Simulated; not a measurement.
```xyz
21

C    -0.6411   -3.3873   -0.2715
C    -0.3511   -1.9428   -0.6409
C     0.6820   -1.3274    0.2867
O     1.0709   -0.0230   -0.0638
C     0.1182    0.9652    0.2350
C     0.7204    2.3247   -0.0314
C    -0.2566    3.4496    0.2613
H    -1.0320   -3.4659    0.7470
H     0.2641   -3.9989   -0.3246
H    -1.3793   -3.8301   -0.9429
H    -1.2781   -1.3622   -0.6076
H     0.0245   -1.8791   -1.6670
H     1.5964   -1.9282    0.2614
H     0.3092   -1.3436    1.3239
H    -0.1867    0.8846    1.2917
H    -0.7900    0.8374   -0.3729
H     1.6226    2.4327    0.5781
H     1.0430    2.3626   -1.0764
H    -1.1549    3.3680   -0.3571
H     0.1925    4.4246    0.0631
H    -0.5743    3.4391    1.3078
```

Geometry: PBE0-D4/def2-TZVP.

The calculation used an electronic-structure code, RKS PBE0-D4/def2-TZVPP.

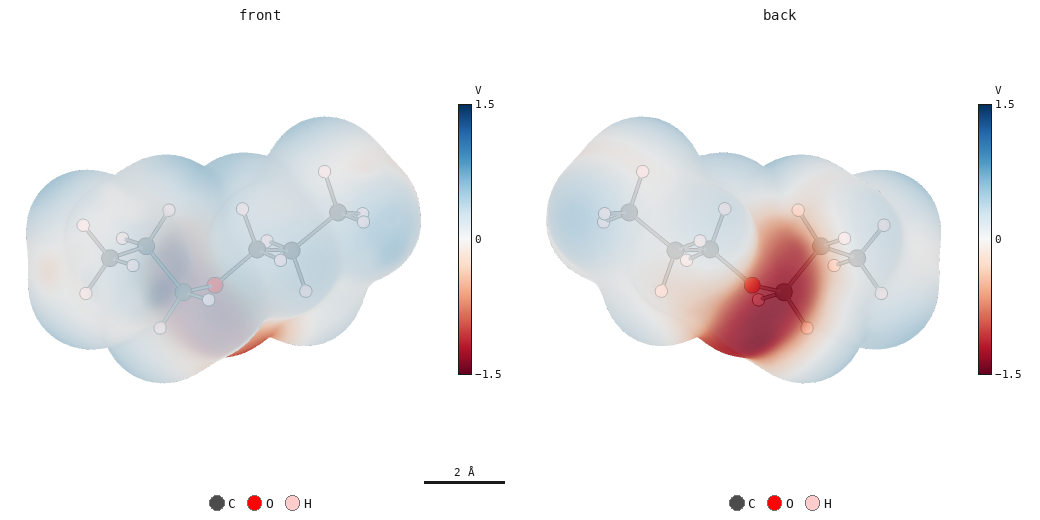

C$_{6}$H$_{14}$O (SMILES CCCOCCC). The electrostatic potential painted on the density surface at 0.001 e/bohr³, seen from the front and from behind; the colour scale runs from red (negative) to blue (positive).

Where is the surface potential most negative and most positive?

Answer. The most negative region (about −1.3 V) lies over O4, the most positive (about +0.5 V) over the H atoms. O4 is a likely acceptor of a hydrogen bond.

Timing: the PBE0-D4/def2-TZVPP single point behind this (21 atoms in its input) needed 3.9 s of wall time on one NVIDIA H100 GPU, with 2 threads of AMD EPYC 7R13. Command: `dft run in.yaml --threads 2 --pin off --events-out ev --progress --plain --max-ram 32768MiB --backend cuda --devices 0, --max-vram 18GiB`. The host and GPU were shared with other jobs. The program was a development build.
